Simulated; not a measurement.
**The energy per atom of H2O molecule**

A reference phase for chemical potentials: H2O molecule.

Program: an electronic-structure code. Level of theory: plane-wave PAW DFT, r2SCAN; relaxation of a reference phase for chemical potentials; PAW set soft_1. Results are calculated unless marked as measured.

### 1. Set-up

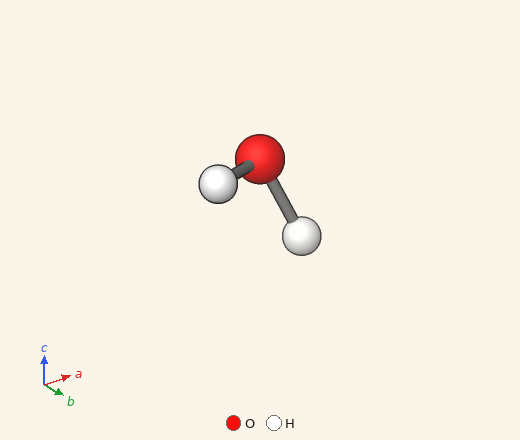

The cell as given, from a free direction (oxygen red, hydrogen white).

The cell holds 3 atoms: 1 O and 2 H. Its edges and angles: a = 11.000 Å, b = 11.500 Å, c = 12.000 Å, α = 90.0°, β = 90.0°, γ = 90.0°. Vacuum lies along a, b and c.

### 2. Reference phase

The atoms that the input leaves free are moved downhill until their forces fall under the threshold; the cell stays fixed.

File r2scan/input.yaml:

```yaml
crystal:
  lattice:
    - [11.0, 0.0, 0.0]
    - [0.0, 11.5, 0.0]
    - [0.0, 0.0, 12.0]
  atoms:
    - { symbol: O, position: [0.5, 0.5, 0.533128] }
    - { symbol: H, position: [0.5, 0.566369, 0.483436] }
    - { symbol: H, position: [0.5, 0.433631, 0.483436] }
basis:
  ecutwfc: 500
  xc_grid: 2
hamiltonian:
  xc: r2scan
  pseudopotentials: { kind: paw, paw: { folder: soft_1 } }
kpoints:
  mp_grid: { grid: [1, 1, 1] }
scf:
  occupations: { method: fixed }
  max_iter: 150
output:
  forces: true
relax:
  f_tol: 0.01
  max_steps: 60
checkpoint:
  write: "../r2scan.run"
  compress: false
  write_wavefunctions: false
  write_every: 100000
```

Launch:

```bash
$ dft run input.yaml --threads 4 --pin off --max-ram 6594MiB --backend cpu --events-out ev --progress --plain --runs-dir out
```

Numbers of over 12 decimals in the logs are rounded to 6 here.

Log:

```text
[... repeated set-up lines and file paths are left out, and long positions are rounded to six places ...]
Engine: dft, x86_64-unknown-linux-gnu
Pseudopotentials: kind: paw
Pseudopotential: O, paw, valence charge 6, recommended cutoff 500 eV (meta_gga), soft_1/O.paw
Pseudopotential: H, paw, valence charge 1, recommended cutoff 500 eV (meta_gga), soft_1/H.paw
Functional definition: r2SCAN
  parameter k0 = 0.174
  parameter k1 = 0.065
  parameter a1 = 4.9479
  exchange = r2scan_x(k0 = k0, k1 = k1, a1 = a1)
  correlation = r2scan_c
Crystal: 3 atoms, lattice volume = 1518.000 Å³
Basis set: ecut = 500 eV, 38547 PW (Γ), exchange–correlation on 162×180×180 points (8 copies of the dense FFT grid, shifted against one another)
Bands: 8, of which v1, the nominal top of the filled ones, is band 4 counted from 1 (3 counted from 0)
Symmetry: 4 space group operations
Space group: Pmm2 (ITA 25), of the structure as read, at distance tolerance 1.1e-4 Å
k-points: 1
Non-local potential: O, projectors of the file, l = 0: 2, l = 1: 2, l = 2: 1
Non-local potential: H, projectors of the file, l = 0: 2, l = 1: 1
PAW form: soft (Blöchl's): semilocal exchange-correlation on the pseudo side does not see the compensation charge
PAW frozen core: O, regenerated for the run's functional (the file was generated under x = pbe(κ = 0.804, μ = 0.219515), c = pbe(β = 0.066725))
PAW one-centre angular grid: O, 302 points (default); XC on 160 Gauss nodes
PAW one-centre angular grid: H, 302 points (default); XC on 160 Gauss nodes
Initial density: superposition of atomic densities (neutral atoms: chi_scale 0, normalization atom)
Initial wavefunctions: pseudopotential atomic-orbital guess
Functional: x = r2scan, c = r2scan; τ floored in thin density (d = 2e-4 eV/Å³)
SCF iter   1: F=—  HF=-602.113309 eV  |F-HF|=—  |Δ(HF+E_count)|=         —  Δρ=1.92e-2  dr2=5.91e0  dr2_τ=4.85e-1  ethr=3.10e-3  ⟨swp⟩=5.0  Hψ=65  notcnv=0  defer=2
preconditioner: auto → Resta (q_TF=auto, 1.138 Å⁻¹)  ε∞=1.0  [insulator: Δε(μ)=10.732 eV  Ē_g=14.718 eV  n_scr=30 (ndim 8)  ℏωp=2.3 eV  f_vac=0.920  ε∞_Penn≈1.0  vacuum switching on, ρ_ref=1.6e-2 e/Å³]
SCF iter   2: F=—  HF=-600.541115 eV  |F-HF|=—  |Δ(HF+E_count)|=    1.57e0  Δρ=1.16e-2  dr2=8.68e-1  dr2_τ=2.28e-1  ethr=3.10e-3  ⟨swp⟩=4.0  Hψ=31  notcnv=0  defer=2
SCF iter   3: F=—  HF=-600.364342 eV  |F-HF|=—  |Δ(HF+E_count)|=   1.77e-1  Δρ=3.89e-3  dr2=1.03e-1  dr2_τ=8.26e-3  ethr=3.10e-3  ⟨swp⟩=2.0  Hψ=24  notcnv=0  defer=1
SCF iter   4: F=—  HF=-600.370220 eV  |F-HF|=—  |Δ(HF+E_count)|=   5.88e-3  Δρ=2.11e-4  dr2=4.80e-4  dr2_τ=5.56e-5  ethr=1.29e-3  ⟨swp⟩=4.0  Hψ=19  notcnv=0  defer=1
SCF iter   5: F=—  HF=-600.370701 eV  |F-HF|=—  |Δ(HF+E_count)|=   4.81e-4  Δρ=6.13e-5  dr2=3.50e-5  dr2_τ=2.77e-6  ethr=5.99e-6  ⟨swp⟩=4.0  Hψ=26  notcnv=0  defer=2
SCF iter   6: F=-600.370754 eV  HF=-600.370754 eV  |F-HF|=2.06e-7  |Δ(HF+E_count)|=   5.32e-5  Δρ=9.35e-6  dr2=1.04e-6  dr2_τ=1.15e-7  ethr=3.12e-8  ⟨swp⟩=4.0  Hψ=35  notcnv=0
SCF 1 converged in 6 iterations: F = -600.370754 eV  dr2 = 1.04e-6
  greatest PAW one-centre occupation: 0.873 electrons in one spin orbital (limit 2), on the O atom at site 0 (counted from 0), in its partial waves of l = 0
relax step   1: F+E_penalty+E_count = -600.37075372 eV  Δ(F+E_penalty+E_count) = +0.000e0 eV  max|allowed force component| = 4.980e-1 eV/Å  Δτ_max = 0.0000 Å  (6 SCF iters, dr2 threshold 2.50e-6 eV, accepted)
[... the SCF cycles and remarks between the steps are left out from here to the last step ...]
relax step   2: F+E_penalty+E_count = -600.37396610 eV  Δ(F+E_penalty+E_count) = -3.212e-3 eV  max|allowed force component| = 1.586e-1 eV/Å  Δτ_max = 0.0052 Å  (3 SCF iters, dr2 threshold 1.55e-5 eV, accepted)
relax step   3: F+E_penalty+E_count = -600.37422978 eV  Δ(F+E_penalty+E_count) = -2.637e-4 eV  max|allowed force component| = 1.917e-2 eV/Å  Δτ_max = 0.0015 Å  (4 SCF iters, dr2 threshold 1.57e-6 eV, accepted)
SCF iter   1: F=—  HF=-600.374193 eV  |F-HF|=—  |Δ(HF+E_count)|=         —  Δρ=2.57e-5  dr2=3.22e-6  dr2_τ=1.41e-5  ethr=7.98e-6  ⟨swp⟩=3.0  Hψ=26  notcnv=0  defer=1
automatic band count: iteration 1 solves 7 bands in place of 8: the levels show a gap, and the empty bands left out lie too high to hold charge; the band table lists the bands solved (type scf.n_extra_bands for more)
SCF iter   2: F=—  HF=-600.374245 eV  |F-HF|=—  |Δ(HF+E_count)|=   5.19e-5  Δρ=1.21e-5  dr2=6.36e-7  dr2_τ=1.27e-7  ethr=4.03e-8  ⟨swp⟩=3.0  Hψ=24  notcnv=0  defer=1
SCF iter   3: F=—  HF=-600.374249 eV  |F-HF|=—  |Δ(HF+E_count)|=   3.86e-6  Δρ=4.41e-6  dr2=1.09e-7  dr2_τ=1.87e-8  ethr=7.94e-9  ⟨swp⟩=3.0  Hψ=14  notcnv=0  defer=1
SCF iter   4: F=-600.374249 eV  HF=-600.374249 eV  |F-HF|=7.59e-10  |Δ(HF+E_count)|=   1.27e-7  Δρ=1.19e-6  dr2=1.33e-8  dr2_τ=2.26e-9  ethr=1.25e-9  ⟨swp⟩=5.0  Hψ=24  notcnv=0
SCF 4 converged in 4 iterations: F = -600.374249 eV  dr2 = 1.33e-8
relax step   4: F+E_penalty+E_count = -600.37424889 eV  Δ(F+E_penalty+E_count) = -1.911e-5 eV  max|allowed force component| = 2.668e-3 eV/Å  Δτ_max = 0.0008 Å  (4 SCF iters, accepted)
iter 1 solved again at ethr=1.68e-10 eV; its pass at ethr=3.10e-3 eV (dr2=1.35e-8 eV) is discarded
SCF iter   1: F=—  HF=-600.374249 eV  |F-HF|=—  |Δ(HF+E_count)|=         —  Δρ=1.20e-6  dr2=1.34e-8  dr2_τ=2.27e-9  ethr=1.68e-10  ⟨swp⟩=1.0  Hψ=40  notcnv=0  defer=2
SCF iter   2: F=-600.374249 eV  HF=-600.374249 eV  |F-HF|=2.76e-10  |Δ(HF+E_count)|=   4.15e-9  Δρ=4.86e-7  dr2=2.15e-9  dr2_τ=4.93e-10  ethr=1.68e-10  ⟨swp⟩=4.0  Hψ=24  notcnv=0
SCF 5 converged in 2 iterations: F = -600.374249 eV  dr2 = 2.15e-9
SCF converged after 2 iterations
Free energy (F): -600.374249 eV
Harris-Foulkes:  -600.374249 eV  (|F-HF|=2.76e-10)
Internal energy: -600.374249 eV  (E = F + TS)
E sigma→0 (E₀):  -600.374249 eV
Fermi energy:    -7.536101 eV
--- Per-component energies (eV) ---
  E_band       = -114.633095
  E_kinetic    = 196.981644
  E_local      = -1145.847083  (includes V_loc(G=0)·N_el)
  E_nonlocal   = 53.509326
  E_hartree    = 473.160300
  E_xc         = -87.830830
  E_vxc        = -128.104099  (∫ρ·V_xc dr)
  E_paw        = -166.491229  (= ΣΔE_a)
  E_vpaw       = -47.210162  (= ΣTr[D̂ρ^β])
  E_aug_tail   = 0.000128  (compensation charges beyond the density's cutoff)
  E_vtau       = 9.717685  (kinetic-family band-sum trace: ∫τ·v_τ [+ j·A + Jᵃ·Aᵃ] dr)
  E_ewald      = 76.175438
  E_core_change = -0.031941  (= ΣΔE_core)
  E_smearing   = -0.000000  (= −TS)
  E_closure    = -0.000000  (closes the sum)
  Σ components = -600.374249   (vs F -600.374249, Δ=0.00e0)
--- Forces (eV/Å), atoms counted from 1 ---
  atom   1  O      0.00000000     0.00000000    -0.00302171
  atom   2  H      0.00000000     0.00149557     0.00143753
  atom   3  H      0.00000000    -0.00149557     0.00143753
  max |Σ_I F_I| component: 1.47e-4 eV/Å
--- Relaxed structure (4 steps of the walk, 4 accepted, 0 SCFs on fresh bases) ---
  F+E_penalty+E_count = -600.37424889 eV   max|allowed force component| = 2.668e-3 eV/Å
  atoms:
    - { symbol: O, position: [0.5, 0.5, 0.532746] }
    - { symbol: H, position: [0.5, 0.565908, 0.483627] }
    - { symbol: H, position: [0.5, 0.434092, 0.483627] }
```

Run time: 12 s. Hardware: 4 threads of Intel Xeon Platinum 8375C at 2.90GHz (Ice Lake), shared host; peak memory 1.3 GiB; 38 s of CPU time.

The steps of the relaxation:

```csv
step,energy less that of the first step (eV),largest force component (eV/Å)
1,0.0000,0.4980
2,-0.0032,0.1586
3,-0.0035,0.0192
4,-0.0035,0.0027
```

The run keeps the 4 symmetry operations that it works with, so distortions that break them were not tested.

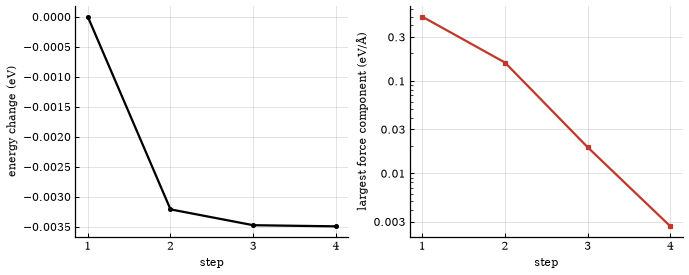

Energy and largest force along the relaxation.

Final coordinates:

```xyz
3
Lattice="11.0000 0.0000 0.0000 0.0000 11.5000 0.0000 0.0000 0.0000 12.0000" Properties=species:S:1:pos:R:3
O     5.5000    5.7500    6.3930
H     5.5000    6.5079    5.8035
H     5.5000    4.9921    5.8035
```

This step gave:

* energy per atom on the program's zero: -200.1247 eV

The relaxation ends 1.2 meV an atom lower, with a largest force component of 0.0027 eV/Å.

### 3. Summary of results

```json
{
  "formation energy from O (O2 molecule) and H (H2 molecule)": "-0.831 eV/atom"
}
```

**Reading.** From the first step to the last the energy fell by 0.003 eV, and the largest move was 0.006 Å (H2 and 1 other atom alike). The energy per atom is on the program's own zero and has a meaning only in differences between runs alike.

[Logs are printed without paths, hosts, clocks, repeated set-up lines and the standing remarks that a program may print on its own settings, such as how far it seeks lower states.]

[Elemental Th, Pa, Ac and Ra were run at their measured lattice, without relaxation.]

[Hosts, paths, dates, database ids (printed as entryN), source tags and the programs' standing remarks are cut or masked in the printed files.]
